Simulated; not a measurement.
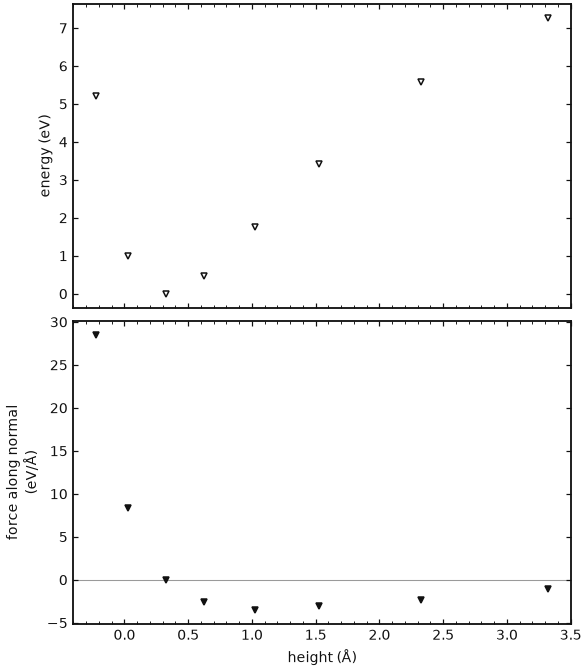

Figure. Energy and force along normal against height for N lifted off a slab of content Yb₂Ag₂.

The energy is 5.207 eV at height −0.225 Å and 7.259 eV at 3.325 Å; the lowest computed point is at height 0.325 Å (0.000 eV). The force along normal goes from 28.5 eV/Å at height −0.225 Å to −1.1 eV/Å at 3.325 Å, not monotonically, with a low of −3.5 eV/Å at 1.025 Å, and changes sign near 0.3 Å.

Calculation: energy and normal force of an adatom against its height over the highest atom of the given rigid slab, above its best place, energies count from the best place, plane waves with PAW datasets, Γ-centred k mesh. Level: PBEsol, no spin polarisation.

wave cutoff 420 eV; k mesh 8×8×1; occupations Gaussian; smearing width 0.1 eV; boundary dipole corrected; adsorbate N.

Structure:
```xyz
5
Lattice="3.5761 0.0000 0.0000 0.0000 3.5761 0.0000 0.0000 0.0000 24.3641" Properties=species:S:1:pos:R:3 pbc="T T T"
Ag    1.7880    1.7880    8.4999
Yb    0.0000    0.0000   10.2880
Ag    1.7880    1.7880   12.0878
Yb    0.0000    0.0000   13.7884
N     1.7880    1.7880   14.1134
```

Limits of the calculation: f shell without a Hubbard U; no spin polarisation, a magnetic state may lie lower; no spin-orbit coupling, which matters for these elements; without spin the lifted atom lies too high; xc potential rough in thin density.

One of the inputs:
```
crystal:
  lattice:
    - [3.5760826052, 0.0, 0.0]
    - [0.0, 3.5760826052, 0.0]
    - [0.0, 0.0, 24.3641239078]
  atoms:
    - { symbol: Ag, position: [0.5, 0.5, 0.3488736156] }
    - { symbol: Yb, position: [0.0, 0.0, 0.422261902] }
    - { symbol: Ag, position: [0.5, 0.5, 0.4961338063] }
    - { symbol: Yb, position: [0.0, 0.0, 0.5659273065] }
    - { symbol: "N", position: [0.5, 0.5, 0.6079973602] }
basis:
  ecutwfc: 420
kpoints:
  mp_grid: { grid: [8, 8, 1] }
hamiltonian:
  xc: pbesol
scf:
  occupations: { method: gaussian, width: 0.1 }
output:
  forces: true
  eigenvalues: true
efield:
  axis: 3
  dipole_correction: true
  ramp_width: 0.04
```

Launched with:
```bash
dft run input.yaml --threads 4 --pin off --max-ram 10240MiB --backend cpu --events-out ev --progress --plain --runs-dir out
```

Wall time of the runs with 5 atoms in the input: PBEsol single point (7 runs), 9.9 to 12 s each; PBEsol relaxation, 35 s. They ran on 4 threads of Arm Neoverse V1. This isn't a like-for-like benchmark. The hosts were shared, so the times are rough. The program was a development build.
